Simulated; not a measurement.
**C₃H₅NSi: density, localisation and related maps**

Input file:

```
crystal:
  periodic: [false, false, false]
  atoms:
    - {symbol: C, position_ang: [-0.063508, -0.574483, -0.787295]}
    - {symbol: C, position_ang: [-0.234531, 0.755810, -0.681494]}
    - {symbol: C, position_ang: [0.412873, 1.490190, 0.361184]}
    - {symbol: N, position_ang: [0.913020, 2.135351, 1.186281]}
    - {symbol: Si, position_ang: [-1.324629, 1.729235, -1.884727]}
    - {symbol: H, position_ang: [-0.555771, -1.141409, -1.582473]}
    - {symbol: H, position_ang: [0.567709, -1.133168, -0.089327]}
    - {symbol: H, position_ang: [-1.879501, 0.749874, -2.863447]}
    - {symbol: H, position_ang: [-2.425875, 2.400443, -1.136220]}
    - {symbol: H, position_ang: [-0.505643, 2.760061, -2.584876]}
basis:
  gaussian:
    orbitals: def2-TZVPD
hamiltonian:
  xc: pbe0
output:
  forces: true
  orbitals: {seedname: orbitals}
```

Run with:

```sh
dft run input.yaml --threads 2 --pin off --max-ram 5220MiB --events-out events.jsonl --progress --plain --runs-dir runs
```

Geometry: PBE0-D3(BJ)/def2-SVP.

Method: isolated molecule in a Gaussian basis; Kohn-Sham density functional theory, functional PBE0.

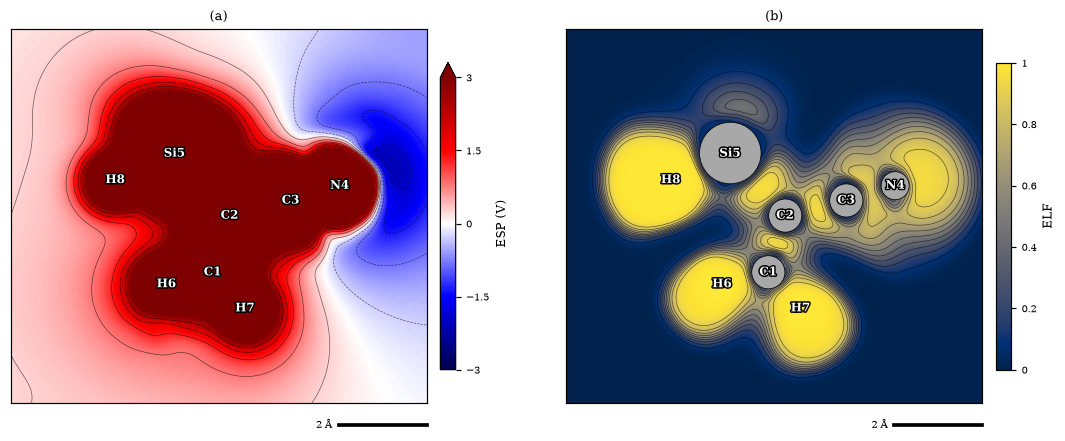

Figure 1. (a) electrostatic potential; (b) electron localisation function on the plane of atoms C3, C2 and Si5. Grey discs cover the atomic cores in the ELF map.

What does the map show?

Answer.
- The section cuts through C, N, Si and H sites.
- C–N (1.16 Å): the ELF peaks at about 0.85 between the atoms (a multiple bond).
- C–C (1.35 Å): the ELF peaks at about 0.95 between the atoms (a covalent bond).
- C–Si (1.89 Å): the ELF peaks at about 0.95 between the atoms (a covalent bond).
- C–H (1.09 Å): the ELF climbs to about 1 towards the hydrogen, as it does in any bond to H (a covalent bond by its length).
- C–C (1.43 Å): the ELF peaks at about 0.95 between the atoms: a covalent bond.
- The ELF also peaks beside N4, away from the bonds: lone-pair regions.
- In this plane, outside the dense part of the molecule, the potential is most negative (−2.1 V) near N4.

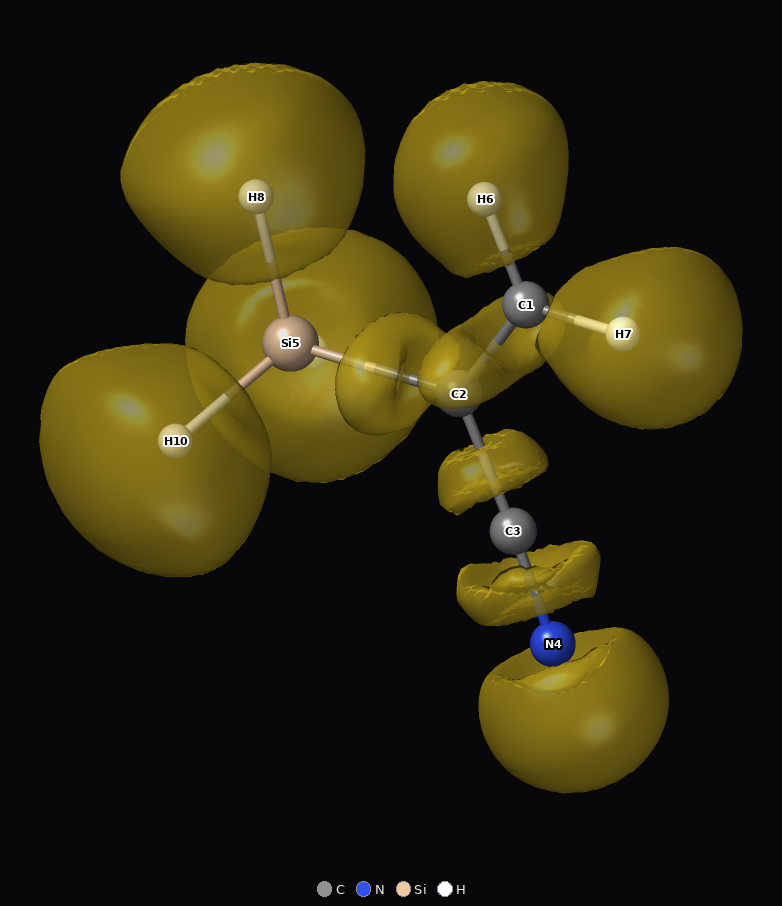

Figure 2. Isosurface of the ELF at 0.8 (yellow), seen at a tilt. Only the valence region is drawn (cores and ρ < 0.01 e/Å³ removed).

Identify the bonds, lone pairs and shells in this picture.

Answer. The surface consists of two regions between bonded C–C atoms (shared pairs), one region between bonded C–N atoms (shared pairs), one region between bonded C–Si atoms (shared pairs), five regions around hydrogen nuclei and one lobe on N, pointing away from the bonds (lone pairs).

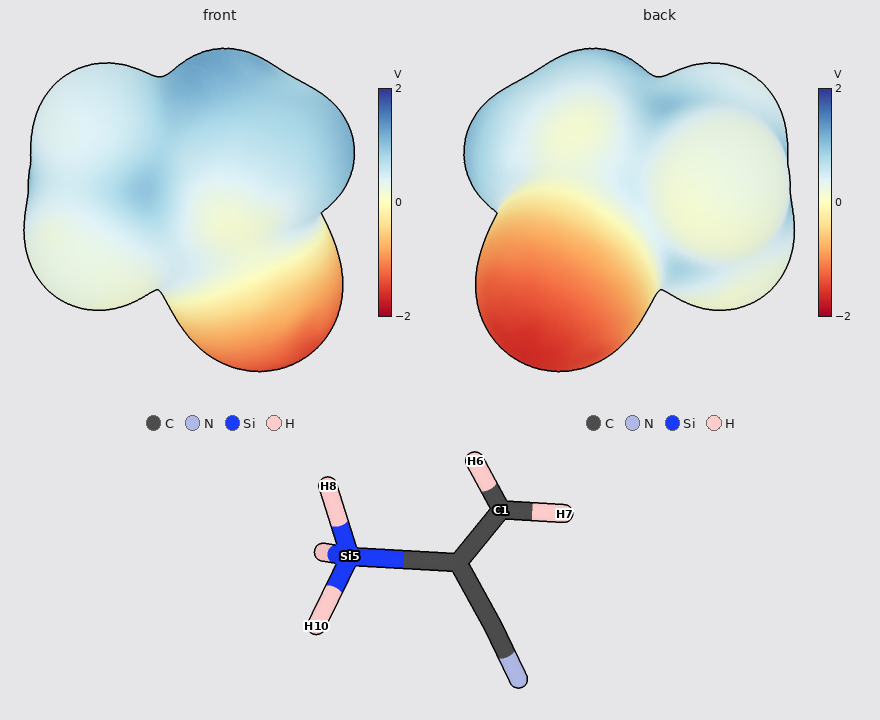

Figure 3. The molecular electrostatic potential painted on the density surface at 0.001 e/bohr³, seen from the front and from behind; red is negative and blue positive. The bare structure is drawn below in the same view.

Where is the surface potential most negative and most positive?

Answer. The most negative region (about −1.6 V, or −37 kcal/mol for a unit charge) lies over N4, the most positive (about +1.2 V, or +28 kcal/mol for a unit charge) over H6. N4 is a likely acceptor of a hydrogen bond.

What dipole moment does the calculation give?

Answer. Its dipole moment is 4.04 D.

Time and hardware: the run behind this (10 atoms in its input) took 8.4 s (wall time) on 2 threads of Arm Neoverse V2. The host was shared, so the time is rough. The program was a development build.
